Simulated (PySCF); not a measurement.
**NMR shielding calculation, with input and output: C₃H₂F₂O₃**

C₃H₂F₂O₃, computed with GIAO WP04/pcSseg-1 NMR shielding, non-relativistic, IEF-PCM chloroform (PySCF 2.14.0).

The geometry comes from this level: PBE0-D3(BJ)/def2-SVP. Figures and captions count atoms from 1; the log counts them from 0 in places.

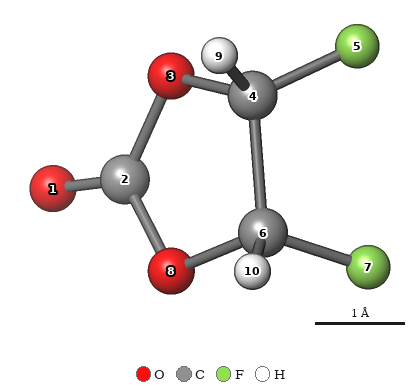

The structure (ball-and-stick view, seen at a tilt; atoms are numbered from 1 in the order of the input). Bond lengths as drawn: C–C 1.55 Å, C–F 1.34 Å, C–H 1.10 Å and C–O 1.18 to 1.39 Å.

**Input file**
```
{"job": {"xc": "WP04", "basis": "pcSseg-1", "solvent": "chloroform", "kind": "nmr", "pop": false}, "charge": 0, "multiplicity": 1}
O      2.669742    -0.078102     0.444366
C      1.514891    -0.043892     0.214685
O      0.785407     1.078235     0.011891
C     -0.546369     0.775304    -0.255734
F     -1.346801     1.410699     0.609580
C     -0.617377    -0.757522    -0.048547
F     -1.275590    -1.035496     1.090441
O      0.712382    -1.131085     0.063870
H     -0.800468     1.097751    -1.278408
H     -1.086932    -1.311237    -0.874673
```

The first line tells a small driver script what to run in PySCF; the rest is the geometry in Å.

Run on 1 CPU thread, shared host.

Launch command:
```bash
OMP_NUM_THREADS=1 python <driver script> task.json out
```

**Log**
```
coarse grid: 9928 points
cycle   1  E = -550.5159717457  dE =  1.827e+00  |g| = 1.711e+00  |ddm| = 2.940e+00
cycle   2  E = -549.3499953967  dE =  1.166e+00  |g| = 3.073e+00  |ddm| = 2.380e+00
cycle   3  E = -550.9201549811  dE = -1.570e+00  |g| = 5.063e-01  |ddm| = 1.814e+00
cycle   4  E = -550.9614428685  dE = -4.129e-02  |g| = 2.020e-01  |ddm| = 3.679e-01
cycle   5  E = -550.9679567395  dE = -6.514e-03  |g| = 3.567e-02  |ddm| = 1.082e-01
cycle   6  E = -550.9682211640  dE = -2.644e-04  |g| = 7.970e-03  |ddm| = 2.709e-02
cycle   7  E = -550.9682302052  dE = -9.041e-06  |g| = 3.617e-03  |ddm| = 4.859e-03
cycle   8  E = -550.9682322138  dE = -2.009e-06  |g| = 7.893e-04  |ddm| = 2.047e-03
final grid: 101200 points
cycle   9  E = -551.0967710413  dE = -5.777e-05  |g| = 1.123e-02  |ddm| = 2.350e-02
cycle  10  E = -551.0967336396  dE =  3.740e-05  |g| = 1.870e-02  |ddm| = 1.409e-02
cycle  11  E = -551.0967908023  dE = -5.716e-05  |g| = 1.953e-03  |ddm| = 9.095e-03
cycle  12  E = -551.0967914372  dE = -6.350e-07  |g| = 4.674e-04  |ddm| = 1.196e-03
cycle  13  E = -551.0967914726  dE = -3.535e-08  |g| = 1.153e-04  |ddm| = 2.813e-04
cycle  14  E = -551.0967914753  dE = -2.663e-09  |g| = 2.287e-05  |ddm| = 9.037e-05
cycle  15  E = -551.0967914753  dE = -9.027e-11  |g| = 8.713e-06  |ddm| = 1.611e-05
```

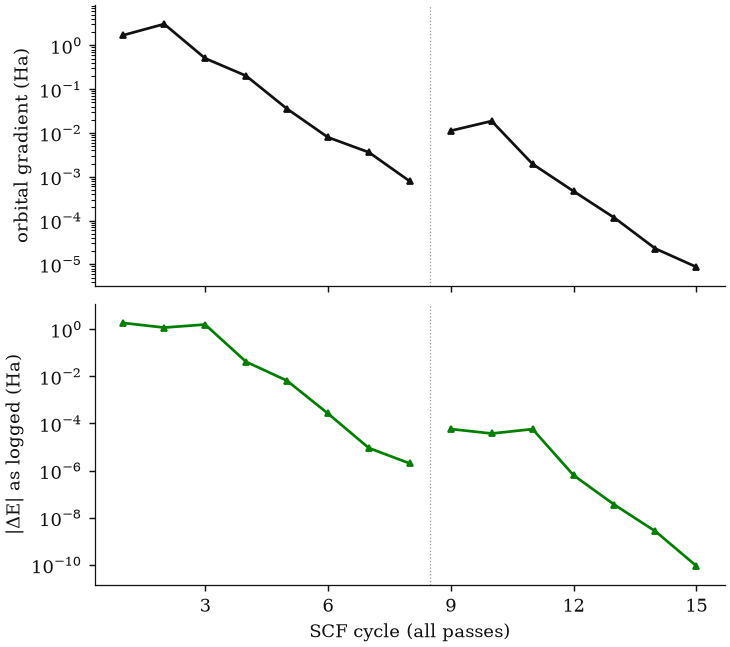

Convergence of the self-consistent field: orbital gradient and size of the energy change against the SCF cycle. The dotted line marks the change from a coarse to the final integration grid. The first 8 cycles use a coarse grid, the final grid takes over at cycle 9, and the field converges after 15 cycles in all.

```
converged SCF energy = -551.0967914753

GIAO shielding tensors (ppm)
atom      isotropic    diamagn.    paramagn.     s11        s22        s33       span
  0 O       23.651     398.609    -374.958   -133.109    -83.905    287.967    421.077
  1 C       17.543     249.915    -232.373    -77.211     17.335    112.503    189.714
  2 O      124.479     400.060    -275.581     12.669    139.321    221.447    208.778
  3 C       63.032     244.063    -181.031     39.292     63.854     85.950     46.658
  4 F      343.407     472.908    -129.501    266.425    354.720    409.075    142.650
  5 C       64.466     244.810    -180.344     41.033     65.468     86.898     45.865
  6 F      336.715     474.192    -137.478    249.733    353.868    406.543    156.811
  7 O      114.702     400.170    -285.468     13.831    129.797    200.477    186.646
  8 H       25.429      27.681      -2.252     22.180     24.642     29.464      7.284
  9 H       25.472      27.471      -1.998     22.214     24.474     29.728      7.514
```

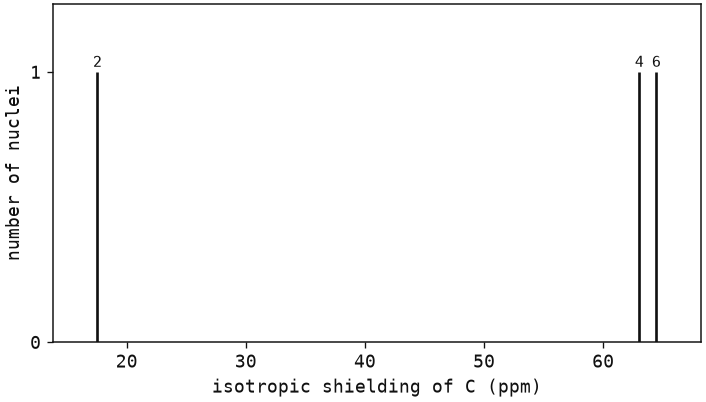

Isotropic shieldings of the carbon nuclei in this fixed geometry, labelled by atom number; shielding grows to the right, so chemical shift grows to the left. The least shielded is C2 (17.5 ppm), the most shielded C6 (64.5 ppm).

**Key numbers**

| quantity | value |
| --- | --- |
| outcome | converged |
| total energy | −551.096791 hartree |
| HOMO | −10.79 eV |
| LUMO | −2.42 eV |
| dipole moment | 5.08 D |
| isotropic shielding, O | 23.7 to 124.5 ppm |
| isotropic shielding, C | 17.5 to 64.5 ppm |
| isotropic shielding, F | 336.7 to 343.4 ppm |
| isotropic shielding, H | 25.4 ppm |
| wall time | 18 s |
| peak memory | 0.84 GiB |

Hardware used: one thread of Intel Xeon at 2.7 GHz. The machine was shared with other jobs.
